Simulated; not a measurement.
# GaAsSe3: a trial structure relaxed

Aim: relax a trial structure of GaAsSe3 and see where it ends.

Computed with an electronic-structure code (DFT PBE, scalar-relativistic, plane waves, PAW, unless a step's input says otherwise).

## 1. The starting structure

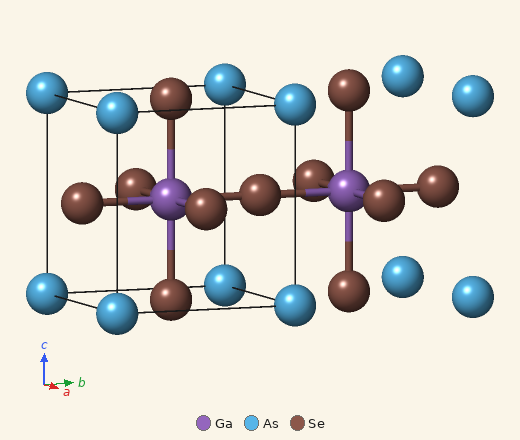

Start, viewed slightly off an axis; gallium purple, arsenic blue, selenium brown. 1×2×1 cells are drawn. Atoms on the faces are drawn again on the opposite ones.

Structure file:

```
Ga As Se
1.0
     4.67467    0.00000    0.00000
     0.00000    4.82546    0.00000
     0.00000    0.00000    5.08000
Ga As Se
1 1 3
Direct
  0.50000 0.50000 0.50000
  0.00000 0.00000 0.00000
  0.00000 0.50000 0.50000
  0.50000 0.50000 0.00000
  0.50000 0.00000 0.50000
```

The cell is invented: species swapped into a database cell of TiPbO3 (Pmmm, No. 47), with Ga on the Ti sites, As on the Pb sites and Se on the O sites. Its size is a rough estimate.

## 2. The guess as it stands, on a coarse mesh

input.yaml

```yaml
crystal:
  lattice:
    - [4.67466517, 0.0, 0.0]
    - [0.0, 4.82546082, 0.0]
    - [0.0, 0.0, 5.08000384]
  atoms:
    - { symbol: Ga, position: [0.5, 0.5, 0.5] }
    - { symbol: As, position: [0.0, 0.0, 0.0] }
    - { symbol: Se, position: [0.0, 0.5, 0.5] }
    - { symbol: Se, position: [0.5, 0.5, 0.0] }
    - { symbol: Se, position: [0.5, 0.0, 0.5] }
basis:
  ecutwfc: 420
kpoints:
  mp_grid: { grid: [4, 4, 4] }
hamiltonian:
  xc: pbe
scf:
  occupations: { method: gaussian, width: 0.1 }
  lower_state_search: "off"
output:
  forces: true
  stress: true
  eigenvalues: true
```

Command:

```sh
> dft run input.yaml --threads 1 --pin off --max-ram 2560MiB --backend cpu --events-out ev --progress --plain --runs-dir out
```

The program printed:

```text
[... 36 lines left out ...]
SCF 1 converged in 8 iterations: F = -25043.646728 eV  dr2 = 8.44e-8
SCF converged after 8 iterations
Free energy (F): -25043.646728 eV
Harris-Foulkes:  -25043.646728 eV  (|F-HF|=3.18e-8)
Internal energy: -25043.616350 eV  (E = F + TS)
E sigma→0 (E₀):  -25043.631539 eV
Entropy (-TS):   -0.030378 eV (-6.076 meV/atom)
Fermi energy:    8.421656 eV
--- Per-component energies (eV) ---
  E_band       = -1448.076183
  E_kinetic    = 569.899512
  E_local      = -10917.708868  (includes V_loc(G=0)·N_el)
  E_nonlocal   = -2030.671009
  E_hartree    = 5441.155925
  E_xc         = -457.843671
  E_vxc        = -427.677663  (∫ρ·V_xc dr)
  E_paw        = -9558.748856  (= ΣΔE_a)
  E_vpaw       = 475.767518  (= ΣTr[D̂ρ^β])
  E_aug_tail   = -0.001889  (compensation charges beyond the density's cutoff)
  E_ewald      = -8089.697494
  E_smearing   = -0.030378  (= −TS)
  E_closure    = -0.000000  (closes the sum)
  Σ components = -25043.646728   (vs F -25043.646728, Δ=0.00e0)
--- Forces (eV/Å), atoms counted from 1 ---
  atom   1  Ga     0.00000000     0.00000000     0.00000000
  atom   2  As     0.00000000     0.00000000     0.00000000
  atom   3  Se    -0.00000000     0.00000000     0.00000000
  atom   4  Se     0.00000000     0.00000000     0.00000000
  atom   5  Se     0.00000000     0.00000000     0.00000000
  max |Σ_I F_I| component: 6.31e-30 eV/Å
--- Stress (GPa, compression-positive) ---
        6.708068       0.000000       0.000000
        0.000000       3.426510       0.000000
        0.000000       0.000000      -0.889638
  P = ⅓ Tr σ = 3.0816 GPa (30.816 kbar)
--- Band table (eV; the first three rows and the last of 27) ---
  k-point 0: bands = ["-39.1517", "-39.1380", "-39.1194", "-39.0986", "-39.0951", "-39.0934", "-39.0780", "-39.0736", "-39.0673", "-39.0628", "-39.0554", "-39.0550", "-39.0496", "-39.0111", "-39.0083", "-28.1465", "-28.1448", "-28.1419", "-28.1355", "-28.1346", "-7.0904", "-6.9379", "-6.6436", "-6.6307", "-6.6217", "-6.1574", "-3.1871", "-2.9202", "-1.4113", "2.8963", "2.9014", "2.9868", "6.4560", "6.7171", "6.7508", "7.0498", "7.6460", "7.6543", "7.7523", "10.2082", "10.2794", "10.3128", "13.5548", "13.7064", "13.8442", "13.9367"]
  k-point 1: bands = ["-39.1517", "-39.1380", "-39.1194", "-39.0985", "-39.0951", "-39.0934", "-39.0780", "-39.0736", "-39.0673", "-39.0627", "-39.0554", "-39.0550", "-39.0497", "-39.0111", "-39.0083", "-28.1465", "-28.1448", "-28.1419", "-28.1355", "-28.1346", "-7.0891", "-6.9293", "-6.6436", "-6.6322", "-6.6233", "-5.9092", "-3.7233", "-2.9159", "-1.4463", "3.0562", "3.0768", "3.5909", "5.6572", "6.2516", "6.3778", "7.3116", "7.6801", "7.8457", "8.8378", "9.1894", "9.9028", "9.9796", "14.4633", "14.5375", "14.6840", "15.0081"]
  k-point 2: bands = ["-39.1517", "-39.1380", "-39.1194", "-39.0985", "-39.0951", "-39.0934", "-39.0780", "-39.0735", "-39.0673", "-39.0625", "-39.0554", "-39.0550", "-39.0498", "-39.0111", "-39.0083", "-28.1465", "-28.1448", "-28.1419", "-28.1355", "-28.1346", "-7.0878", "-6.9214", "-6.6436", "-6.6337", "-6.6248", "-5.4911", "-4.4033", "-2.9046", "-1.4535", "3.2513", "3.2978", "3.8167", "5.7600", "5.9425", "6.3822", "7.0749", "7.5101", "7.8539", "8.0309", "9.4940", "9.6122", "10.9297", "13.3516", "14.9457", "16.0994", "16.3006"]
  k-point 26: bands = ["-39.1514", "-39.1379", "-39.1194", "-39.0980", "-39.0951", "-39.0935", "-39.0780", "-39.0735", "-39.0673", "-39.0625", "-39.0554", "-39.0550", "-39.0497", "-39.0111", "-39.0082", "-28.1464", "-28.1448", "-28.1419", "-28.1354", "-28.1346", "-6.8463", "-6.7540", "-6.6596", "-6.6430", "-6.6310", "-4.4404", "-4.3317", "-4.0566", "-1.6525", "-0.8440", "3.8282", "3.9224", "3.9305", "7.8983", "8.2840", "8.9279", "9.0247", "9.3874", "9.7891", "10.2569", "10.3099", "11.4372", "12.2800", "12.9257", "15.6697", "15.8037"]
```

Run time: 15 s. Hardware: 1 thread of Arm Neoverse N1, shared host; peak memory 0.43 GiB.

Read-out: pressure 3.1 GPa, largest force 0.00 eV/Å, gap on this mesh none (metal). The relaxation goes to the converged mesh at once.

(Continued in part 2 of 2.)
